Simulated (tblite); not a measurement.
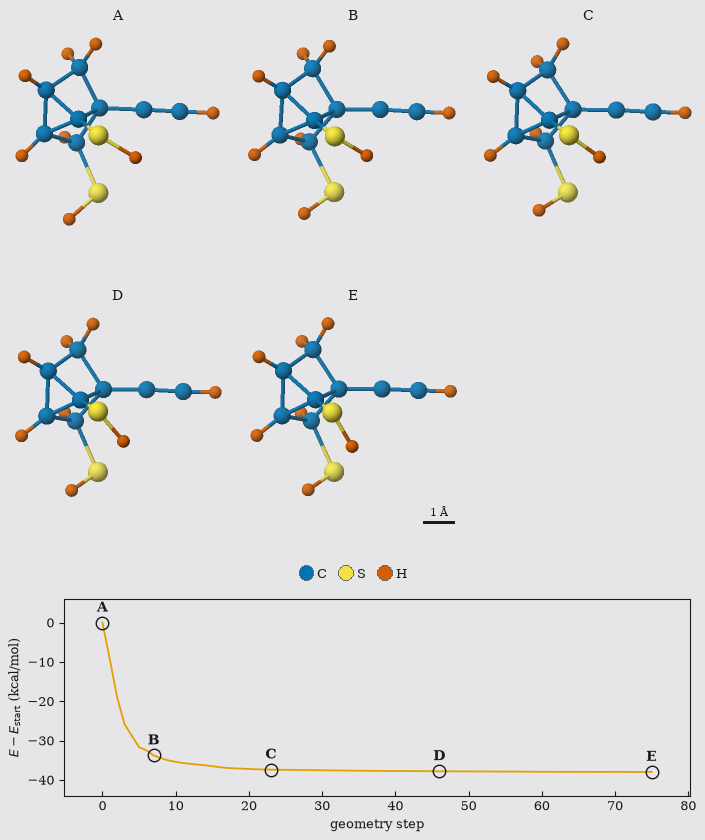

Frames of a relaxation of C8H8S2, marked on the history of the run. A ball-and-stick model, seen at a tilt.

The calculation used GFN2-xTB geometry optimisation, gas phase (tblite 0.8.0). 

**Describe the path.**

After 75 geometry steps the energy has fallen by 38.0 kcal/mol. The atom that moves furthest after the best rigid fit is an H atom (0.70 Å). By element the largest moves are H 0.70 Å, S 0.37 Å, C 0.22 Å. Among the contacts that change: H–S 1.429 → 1.334 Å, C–C 1.495 → 1.580 Å, H–S 1.404 → 1.331 Å, C–C 1.484 → 1.544 Å. Among the angles between lasting bonds that change: C–C–C 119.6° → 102.3°, C–S–H 110.2° → 95.6°, C–C–C 117.0° → 125.8°. Groups turn about C–S by about 30°. The run took 0.69 s on 1 thread of Arm Neoverse V1, on a shared host. From step 0 to 7: an S atom moves most (0.25 Å), energy −33.8 kcal/mol. From step 7 to 23: an H atom moves most (0.27 Å), energy −3.60 kcal/mol. From step 23 to 46: an H atom moves most (0.32 Å), energy −0.41 kcal/mol. From step 46 to 75: an H atom moves most (0.26 Å), energy −0.17 kcal/mol.

```json
{"step": "0", "E − E(0), kcal/mol": "0.00"}
{"step": "1", "E − E(0), kcal/mol": "-9.31"}
{"step": "2", "E − E(0), kcal/mol": "-18.96"}
{"step": "3", "E − E(0), kcal/mol": "-25.77"}
{"step": "4", "E − E(0), kcal/mol": "-28.76"}
{"step": "5", "E − E(0), kcal/mol": "-31.69"}
{"step": "6", "E − E(0), kcal/mol": "-32.47"}
{"step": "7", "E − E(0), kcal/mol": "-33.79"}
{"step": "8", "E − E(0), kcal/mol": "-34.48"}
{"step": "9", "E − E(0), kcal/mol": "-35.05"}
{"step": "10", "E − E(0), kcal/mol": "-35.40"}
{"step": "13", "E − E(0), kcal/mol": "-36.10"}
{"step": "17", "E − E(0), kcal/mol": "-36.96"}
{"step": "20", "E − E(0), kcal/mol": "-37.21"}
{"step": "24", "E − E(0), kcal/mol": "-37.41"}
{"step": "27", "E − E(0), kcal/mol": "-37.48"}
{"step": "31", "E − E(0), kcal/mol": "-37.57"}
{"step": "34", "E − E(0), kcal/mol": "-37.64"}
{"step": "37", "E − E(0), kcal/mol": "-37.70"}
{"step": "41", "E − E(0), kcal/mol": "-37.75"}
{"step": "44", "E − E(0), kcal/mol": "-37.77"}
{"step": "48", "E − E(0), kcal/mol": "-37.82"}
{"step": "51", "E − E(0), kcal/mol": "-37.84"}
{"step": "54", "E − E(0), kcal/mol": "-37.87"}
{"step": "58", "E − E(0), kcal/mol": "-37.91"}
{"step": "61", "E − E(0), kcal/mol": "-37.94"}
{"step": "65", "E − E(0), kcal/mol": "-37.96"}
{"step": "68", "E − E(0), kcal/mol": "-37.97"}
{"step": "72", "E − E(0), kcal/mol": "-37.97"}
{"step": "75", "E − E(0), kcal/mol": "-37.97"}
```
